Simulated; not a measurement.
# How the atoms sit in SiC

SiC, orthorhombic, space group Pmma (No. 51); a = 2.602 Å, b = 3.316 Å and c = 4.932 Å. The picture shows the structure after relaxing cell and atoms with r²SCAN.

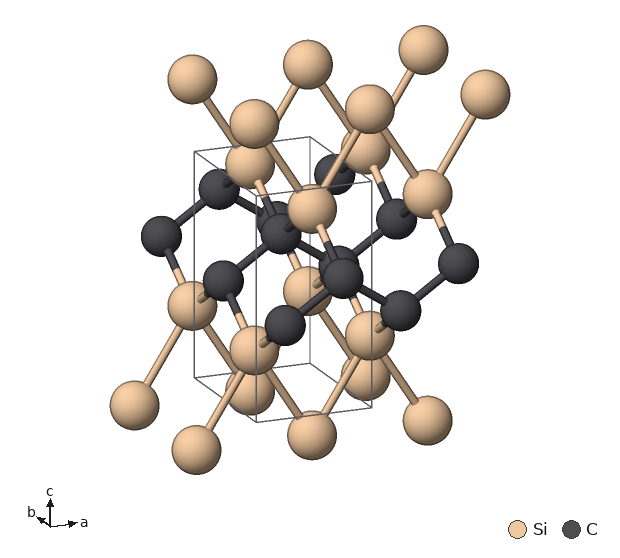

Thin lines mark the conventional cell. Atoms beyond the cell are drawn where they complete the neighbours of those inside.

## Questions

1. How many C or Si atoms surround each Si, and how far away?
2. And seen from C: to which atoms is it bound?

## Answers

1. Two C and two Si, two at 1.95 Å and two at 2.39 Å.
2. To two C and two Si.

The structure was constructed for the calculation and doesn't come from an experiment.

Run time: 89 s on 4 threads of Intel Xeon at 2.50GHz (Skylake/Cascade Lake), shared host (cell relaxation, r2SCAN, SiC, 4 atoms, k-mesh 16×14×10, cutoff 500 eV).
